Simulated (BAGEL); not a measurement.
# GaHClOF (SMILES [OH][Ga]([F])[Cl]) at HF/def2-SVPD (density fitting with qzvpp-jkfit)

What is the energy change on altering one bond length of GaHClOF at HF/def2-SVPD (density fitting with qzvpp-jkfit)? 

The calculation is run with BAGEL 1.2.2.

3 further runs of the same task are left out: 1 that didn't finish, 2 set aside as unsound or not needed.

## Step 1: The molecule

The species is GaHClOF (5 atoms), meant as a singlet with charge 0. As SMILES, `[OH][Ga]([F])[Cl]`. Geometry: relaxed at PBE0-D4/def2-TZVP. This is one conformer, not always the lowest.

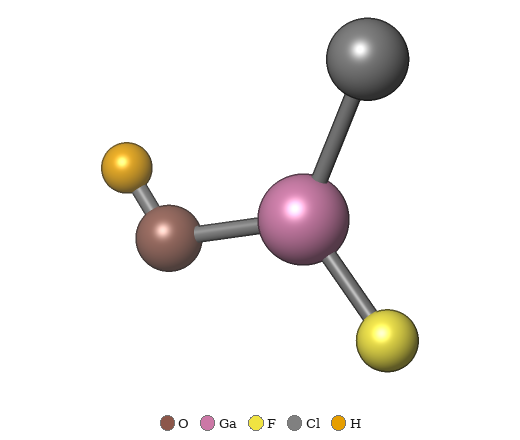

Viewed from a chosen angle; oxygen brown, gallium pink, fluorine yellow, chlorine grey, hydrogen amber.

## Step 2: A single-point energy at HF/def2-SVPD (density fitting with qzvpp-jkfit)

The input, job.json:

```json
{ "bagel": [

{
  "title": "molecule",
  "basis": "def2-svpd.json",
  "df_basis": "qzvpp-jkfit",
  "angstrom": "true",
  "geometry": [
    { "atom": "O", "xyz": [      -0.411400,      -1.212900,       0.567400 ] },
    { "atom": "Ga", "xyz": [       0.024700,       0.194000,      -0.397200 ] },
    { "atom": "F", "xyz": [      -0.341800,       0.143700,      -2.089800 ] },
    { "atom": "Cl", "xyz": [       0.960300,       1.923100,       0.382300 ] },
    { "atom": "H", "xyz": [      -0.182000,      -1.121400,       1.495800 ] }
  ]
},

{
  "title": "hf",
  "charge": 0
},

{
  "title": "print",
  "file": "orbitals.molden",
  "orbitals": "true"
}

]}
```

The basis set def2-SVPD is read from a file made from the Basis Set Exchange's data (not shown).

Run with:

```console
$ BAGEL_NUM_THREADS=1 BAGEL job.json > job.out
```

Standard output:

```text
* using 1 threads per process

  ===============================================================
  ===============================================================

  *** Geometry ***

  { "atom" : "O", "xyz" : [     -0.777433,     -2.292049,      1.072231 ] },
  { "atom" : "Ga", "xyz" : [      0.046676,      0.366607,     -0.750599 ] },
  { "atom" : "F", "xyz" : [     -0.645908,      0.271554,     -3.949150 ] },
  { "atom" : "Cl", "xyz" : [      1.814704,      3.634132,      0.722442 ] },
  { "atom" : "H", "xyz" : [     -0.343930,     -2.119139,      2.826652 ] },

  Number of auxiliary basis functions:      566

  Since a DF basis is specified, we compute 2- and 3-index integrals:
    o Being stored without compression. Storage requirement is 0.064 GB

  Number of basis functions:      119
  Number of electrons      :       66

    * METHOD: MOLECULE                             0.38

  *** RHF ***

  === Nuclear Repulsion ===
   365.1829676796

      * DIIS with orbital gradients will be used.

  === RHF iteration (def2-svpd.json) ===
      0      -2556.84361680          0.02331802           0.17
      1      -2557.02285529          0.02004902           0.16
      2      -2557.25347439          0.00108678           0.23
      3      -2557.25471453          0.00028692           0.16
      4      -2557.25482362          0.00008319           0.16
      5      -2557.25483063          0.00002836           0.16
      6      -2557.25483147          0.00001322           0.16
      7      -2557.25483168          0.00000431           0.16
      8      -2557.25483171          0.00000197           0.25
      9      -2557.25483171          0.00000051           0.16
     10      -2557.25483171          0.00000018           0.15
     11      -2557.25483171          0.00000008           0.15
     12      -2557.25483171          0.00000004           0.16
     13      -2557.25483171          0.00000002           0.15
     14      -2557.25483171          0.00000001           0.15
    * SCF iteration converged.

    * Permanent dipole moment:
           (   -0.210092,    -0.052565,    -0.920044) a.u.

    * METHOD: HF                                   2.91

    * METHOD: PRINT                                0.05

  ===============================================================
```

Run time: 3.6 s. Hardware: 1 thread of AMD EPYC 7B13 (Zen 3), shared host; peak memory 0.21 GiB.

## Step 3: The distorted shape

The input, calc.json:

```json
{ "bagel": [

{
  "title": "molecule",
  "basis": "def2-svpd.json",
  "df_basis": "qzvpp-jkfit",
  "angstrom": true,
  "geometry": [
    { "atom": "O", "xyz": [      -0.445812,      -1.226626,       0.428133 ] },
    { "atom": "Ga", "xyz": [      -0.009712,       0.180274,      -0.536467 ] },
    { "atom": "F", "xyz": [      -0.376212,       0.129974,      -2.229067 ] },
    { "atom": "Cl", "xyz": [       0.925888,       1.909374,       0.243033 ] },
    { "atom": "H", "xyz": [      -0.182000,      -1.121400,       1.495800 ] }
  ]
},

{ "title": "hf" },

{ "title": "print", "file": "orbitals.molden", "orbitals": true }

]}
```

The basis set def2-SVPD is read from a file made from the Basis Set Exchange's data (not shown).

Run with:

```console
$ BAGEL_NUM_THREADS=1 BAGEL calc.json > calc.out
```

Standard output:

```text
* using 1 threads per process

  ===============================================================
  ===============================================================

  *** Geometry ***

  { "atom" : "O", "xyz" : [     -0.842463,     -2.317987,      0.809054 ] },
  { "atom" : "Ga", "xyz" : [     -0.018353,      0.340668,     -1.013776 ] },
  { "atom" : "F", "xyz" : [     -0.710938,      0.245615,     -4.212326 ] },
  { "atom" : "Cl", "xyz" : [      1.749675,      3.608194,      0.459266 ] },
  { "atom" : "H", "xyz" : [     -0.343930,     -2.119139,      2.826652 ] },

  Number of auxiliary basis functions:      566

  Since a DF basis is specified, we compute 2- and 3-index integrals:
    o Being stored without compression. Storage requirement is 0.064 GB

  Number of basis functions:      119
  Number of electrons      :       66

    * METHOD: MOLECULE                             0.40

  *** RHF ***

  === Nuclear Repulsion ===
   364.2407574530

      * DIIS with orbital gradients will be used.

  === RHF iteration (def2-svpd.json) ===
      0      -2556.82050857          0.02325399           0.18
      1      -2556.98599358          0.02065067           0.24
      2      -2557.23314035          0.00118300           0.19
      3      -2557.23456738          0.00046551           0.16
      4      -2557.23477400          0.00015978           0.16
      5      -2557.23479430          0.00004803           0.16
      6      -2557.23479722          0.00001785           0.16
      7      -2557.23479770          0.00000556           0.16
      8      -2557.23479773          0.00000272           0.24
      9      -2557.23479774          0.00000060           0.16
     10      -2557.23479774          0.00000030           0.15
     11      -2557.23479774          0.00000013           0.15
     12      -2557.23479774          0.00000005           0.15
     13      -2557.23479774          0.00000002           0.15
     14      -2557.23479774          0.00000001           0.15
    * SCF iteration converged.

    * Permanent dipole moment:
           (   -0.216908,    -0.034922,    -0.992726) a.u.

    * METHOD: HF                                   2.93

    * METHOD: PRINT                                0.05

  ===============================================================
```

Run time: 3.9 s. Hardware: 1 thread of AMD EPYC 7B13 (Zen 3), shared host; peak memory 0.21 GiB.

## Step 4: Summary of results

At HF/def2-SVPD (density fitting with qzvpp-jkfit):

| quantity | value |
| --- | --- |
| first shape: total energy | -2557.25483 Eh |
| first shape: dipole moment | 2.40 D |
| first shape: HOMO energy | -13.30 eV |
| first shape: LUMO energy | 0.73 eV |
| first shape: HOMO–LUMO gap | 14.03 eV |
| distorted shape: total energy | -2557.23480 Eh |
| distorted shape: dipole moment | 2.58 D |
| distorted shape: HOMO energy | -13.26 eV |
| distorted shape: LUMO energy | 0.70 eV |
| distorted shape: HOMO–LUMO gap | 13.96 eV |
| energy change with the O1–H5 bond stretched from 0.961 to 1.105 Å | 0.545 eV |

In words: With the O1–H5 bond stretched from 0.961 to 1.105 Å the energy rises by 0.55 eV (52.6 kJ/mol). The first shape isn't relaxed at this level, so the change isn't measured from a minimum.
